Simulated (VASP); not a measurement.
**Mg: a series in biaxial strain in the (0001) plane**

How do stress and energy of Mg follow biaxial strain in the (0001) plane?

Program: VASP 6.6.1. Level of theory: r2SCAN; plane waves and PAW (Mg), in the first sound run; inputs show where later runs differ. Results are calculated unless marked as measured.

## Step 1: Set-up

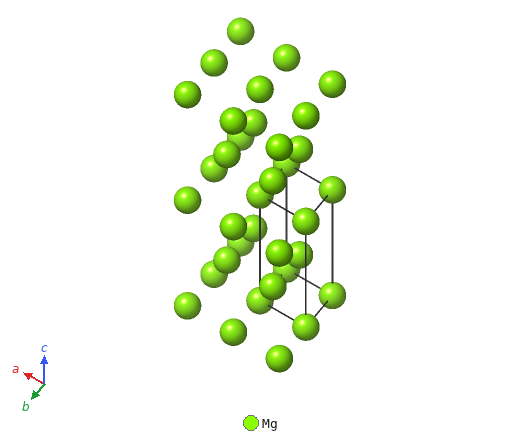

Start, viewed from a free direction; magnesium green. 2×2×2 cells are drawn. Some periodic images of atoms are drawn too.

## Step 2: Relax the crystal, r2SCAN

The series starts from the cell that this level prefers, so that zero strain is near zero stress.

This step took 2 runs in a row; the last is shown.

Level: r2SCAN; plane waves and PAW (Mg).

File INCAR:

```
SYSTEM = Mg
PREC = Accurate
ENCUT = 450
EDIFF = 1E-07
NELM = 120
ISMEAR = 1
SIGMA = 0.15
LREAL = .FALSE.
ALGO = Normal
METAGGA = R2SCAN
LASPH = .TRUE.
NBANDS = 8
LORBIT = 11
LWAVE = .FALSE.
LCHARG = .FALSE.
KPAR = 8
IBRION = 2
NSW = 40
ISIF = 3
EDIFFG = -0.005
POTIM = 0.4
```

File POSCAR:

```
Mg
1.0
    3.1711919262      0.0000000000      0.0000000000
   -1.5855959631      2.7463327683      0.0000000000
    0.0000000000      0.0000000000      5.1481557338
Mg
2
Direct
    0.0000000000      0.0000000000      0.0000000000
    0.3333333333      0.6666666667      0.5000000000
```

File KPOINTS:

```
Automatic mesh
0
Gamma
21 21 11
0 0 0
```

Potentials, in the order of the species: Mg (PBE family, release 64).

Command:

```console
$ mpirun -np 8 vasp_std
```

The log of the run:

```text
[banner, memory and clock lines left out]
running    8 mpi-ranks, on    1 nodes
[...]
|                                                                             |
|           W    W    AA    RRRRR   N    N  II  N    N   GGGG   !!!           |
|           W    W   A  A   R    R  NN   N  II  NN   N  G    G  !!!           |
|           W    W  A    A  R    R  N N  N  II  N N  N  G       !!!           |
|           W WW W  AAAAAA  RRRRR   N  N N  II  N  N N  G  GGG   !            |
|           WW  WW  A    A  R   R   N   NN  II  N   NN  G    G                |
|           W    W  A    A  R    R  N    N  II  N    N   GGGG   !!!           |
|                                                                             |
|     For optimal performance we recommend to set                             |
|       NCORE = 2 up to number-of-cores-per-socket                            |
|     NCORE specifies how many cores store one orbital (NPAR=cpu/NCORE).      |
|     This setting can greatly improve the performance of VASP for DFT.       |
[...]
|     You enforced a specific xc type in the INCAR file but a different       |
|     [... a line on the potential file left out ...]
|     I HOPE YOU KNOW WHAT YOU ARE DOING!                                     |
|                                                                             |

 LDA part: xc-table for (None), standard interpolation
 POSCAR, INCAR and KPOINTS ok, starting setup
[...]
entering main loop
       N       E                     dE             d eps       ncg     rms          rms(c)
DAV:   1    -0.594608598391E+01   -0.59461E+01   -0.13340E+03  4712   0.316E+02
DAV:   2    -0.831923484440E+01   -0.23731E+01   -0.22809E+01  6160   0.226E+01
DAV:   3    -0.833335672773E+01   -0.14122E-01   -0.14106E-01  6048   0.230E+00
DAV:   4    -0.833340634863E+01   -0.49621E-04   -0.49621E-04  6824   0.114E-01
[...]
DAV:  10    -0.829734310085E+01   -0.88924E-06   -0.18882E-07  6816   0.274E-03    0.625E-04
DAV:  11    -0.829734357806E+01   -0.47721E-06   -0.93315E-09  3440   0.854E-04    0.501E-05
DAV:  12    -0.829734356451E+01    0.13547E-07   -0.11055E-10  2968   0.750E-05
   1 F= -.82973436E+01 E0= -.82974347E+01  d E =-.829734E+01
[...]
reached required accuracy - stopping structural energy minimisation
```

Run time: 17 s. Hardware: 8 MPI ranks of Intel Xeon 6975P-C (Granite Rapids), shared host; peak memory 1.7 GiB; 1.7 min of CPU time.

Lines that name or quote the potential files are left out of all logs, and their timing lines are given in words.

OUTCAR, selected parts (step 2):

```text
  Total        0.0045090      0.0045090     -0.0074204      0.0000000      0.0000000      0.0000000
  in kB        0.1611265      0.1611265     -0.2651622      0.0000000      0.0000000      0.0000000
  external PRESSURE =       0.0190302 kB  Pullay stress =       0.0000000 kB

 POSITION                                       TOTAL-FORCE (eV/Angst)
 -----------------------------------------------------------------------------------
      0.00000      0.00000      0.00000        -0.000000      0.000000      0.000000
     -0.00000      1.83089      2.57408         0.000000     -0.000000      0.000000
 -----------------------------------------------------------------------------------
    total drift:                               -0.000000      0.000000      0.000000

  FREE ENERGIE OF THE ION-ELECTRON SYSTEM (eV)
  ---------------------------------------------------
  free  energy   TOTEN  =        -8.2973435645 eV

  energy  without entropy=       -8.2976171120  energy(sigma->0) =       -8.29743475

 reached required accuracy - stopping structural energy minimisation

[... 3 further parts left out ...]
[key lines of the parts left out:]
E-fermi :   2.7779
```

Read from the output:

* energy(sigma→0) of the program: -8.2974 eV
* stress, compression positive: xx, yy, zz 0.02, 0.02, -0.03 GPa
* volume: 44.836 Å³
* ionic steps: 1

## Step 3: Strain along the normal, r2SCAN

One member in full: the plane is strained by 2 %, and the strain along the normal is moved by secant steps until the normal stress is under 0.012 GPa or five steps are spent; the atoms relax at each step.

This step took 3 runs, each at a new trial strain with the atoms of the one before; the last is shown.

Level: r2SCAN; plane waves and PAW (Mg).

INCAR: that of step 2 with these lines changed.

```diff
@@ -15,7 +15,7 @@
 LCHARG = .FALSE.
-KPAR = 8
-IBRION = 2
-NSW = 40
-ISIF = 3
-EDIFFG = -0.005
-POTIM = 0.4
+KPAR = 2
+IBRION = 1
+NSW = 25
+ISIF = 2
+EDIFFG = -0.004
+POTIM = 0.3
```

File POSCAR:

```
Mg
1.0
    3.2346157650      0.0000000000      0.0000000000
   -1.6173078820      2.8012594240      0.0000000000
    0.0000000000      0.0000000000      5.0974994520
Mg
2
Direct
    0.0000000000      0.0000000000      0.0000000000
    0.3333333333      0.6666666667      0.5000000000
```

KPOINTS is that of step 2.

Command:

```console
$ mpirun -np 2 vasp_std
```

The log of the run:

```text
[banner, memory and clock lines left out]
running    2 mpi-ranks, on    1 nodes
[...]
[... a notice as in an earlier step ...]

 LDA part: xc-table for (None), standard interpolation
 POSCAR, INCAR and KPOINTS ok, starting setup
[...]
entering main loop
       N       E                     dE             d eps       ncg     rms          rms(c)
DAV:   1    -0.600167788045E+01   -0.60017E+01   -0.13271E+03  4696   0.315E+02
DAV:   2    -0.831465619759E+01   -0.23130E+01   -0.22607E+01  6016   0.222E+01
DAV:   3    -0.832881251699E+01   -0.14156E-01   -0.14147E-01  6272   0.229E+00
DAV:   4    -0.832886082533E+01   -0.48308E-04   -0.48308E-04  6784   0.108E-01
[...]
DAV:   8    -0.828788547851E+01   -0.40130E-03   -0.29492E-04  6528   0.165E-01    0.225E-02
DAV:   9    -0.828786824095E+01    0.17238E-04   -0.14450E-05  5824   0.231E-02    0.202E-03
DAV:  10    -0.828786833899E+01   -0.98040E-07   -0.25504E-07  6680   0.346E-03
   1 F= -.82878683E+01 E0= -.82880212E+01  d E =-.828787E+01
 BRION: g(F)=  0.230E-46 g(S)=  0.000E+00
 reached required accuracy - stopping structural energy minimisation
```

Run time: 35 s. Hardware: 2 MPI ranks; peak memory 0.41 GiB.

OUTCAR, selected parts (step 3):

```text
  Total       -0.4731123     -0.4731123     -0.0007247     -0.0000000     -0.0000000      0.0000000
  in kB      -16.4112478    -16.4112478     -0.0251388     -0.0000000     -0.0000000      0.0000000
  external PRESSURE =     -10.9492115 kB  Pullay stress =       0.0000000 kB

 POSITION                                       TOTAL-FORCE (eV/Angst)
 -----------------------------------------------------------------------------------
      0.00000      0.00000      0.00000         0.000000     -0.000000      0.000000
      0.00000      1.86751      2.54875        -0.000000      0.000000      0.000000
 -----------------------------------------------------------------------------------
    total drift:                               -0.000000      0.000000      0.000000

  FREE ENERGIE OF THE ION-ELECTRON SYSTEM (eV)
  ---------------------------------------------------
  free  energy   TOTEN  =        -8.2878683390 eV

  energy  without entropy=       -8.2883267846  energy(sigma->0) =       -8.28802115

[... 2 parts as in an earlier step ...]

[... 2 further parts left out ...]
[key lines of the parts left out:]
E-fermi :   2.6450
```

This run gave:

| Item | Value |
| --- | --- |
| energy(sigma→0) of the program | -8.2880 eV |
| stress, compression positive | xx, yy, zz -1.64, -1.64, 0.00 GPa |
| ionic steps | 1 |

## Step 4: The table

The other members went through these steps as far as the tables show, with the same cutoff and, step by step, the same mesh; 27 runs are not shown. The session took 0.84 core hours (wall time by ranks) on a shared machine.

| in-plane strain (%) | strain along the normal (%) | in-plane stress, tension positive (GPa) | energy above the unstrained row (meV/atom) |
| --- | --- | --- | --- |
| -2.000 | 0.896 | -2.121 | 5.699 |
| -1.500 | 0.690 | -1.540 | 3.177 |
| -1.000 | 0.448 | -1.007 | 1.419 |
| -0.500 | 0.204 | -0.503 | 0.367 |
| 0 | -0.032 | -0.022 | 0.000 |
| 0.500 | -0.272 | 0.430 | 0.282 |
| 1.000 | -0.510 | 0.856 | 1.164 |
| 1.500 | -0.739 | ? | ? |
| 2.000 | -0.984 | 1.641 | 4.708 |

## Step 5: Stress from the known rows

A least-squares parabola through the 8 rows shown, with e the strain in %: stress = − 0.05398 e² + 0.9372 e − 0.02152 (GPa), r.m.s. residual 0.0055 GPa.

At e = 1.5 this predicts 1.263 GPa.

## Step 6: Prediction against calculation

The calculation gives 1.264 GPa, so the prediction is 0.001 GPa too low.

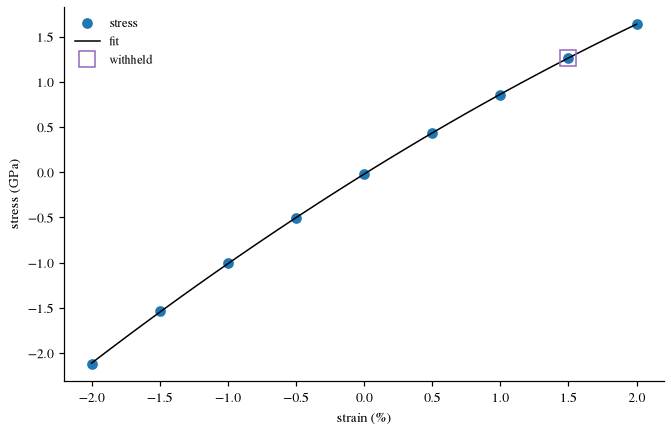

The rows, the fit and the withheld row.

Slopes at zero strain, from cubics through all rows: strain ratio -0.481, stress over strain 93 GPa. For (0001) the ratio is −2C₁₃/C₃₃.

## Step 7: What came out

```yaml
error_of_the_predicted_stress: -0.001 GPa
ratio_of_normal_to_in_plane_strain: -0.481
biaxial_modulus: 93 GPa
```

In words: As a check, the curvature of the energy gives 92 GPa for the same modulus (energy per volume = M × strain²), 1 % from the slope of the stress. These are static values: temperature and zero-point motion are left out. In a metal the slopes also depend on mesh and smearing, which were held through the series.

[Lines on the potential files, build, host, timing and source positions are cut from VASP's logs without a mark.]

[Logs are printed without paths, hosts, clocks, repeated set-up lines and the standing remarks that a program may print on its own settings, such as how far it seeks lower states.]

[Hosts, paths, dates, database ids (printed as entryN), source tags and the programs' standing remarks are cut or masked in the printed files.]

[In band tables of VASP the shares of atoms and orbitals are scaled to a sum of 1 inside the atoms' spheres.]
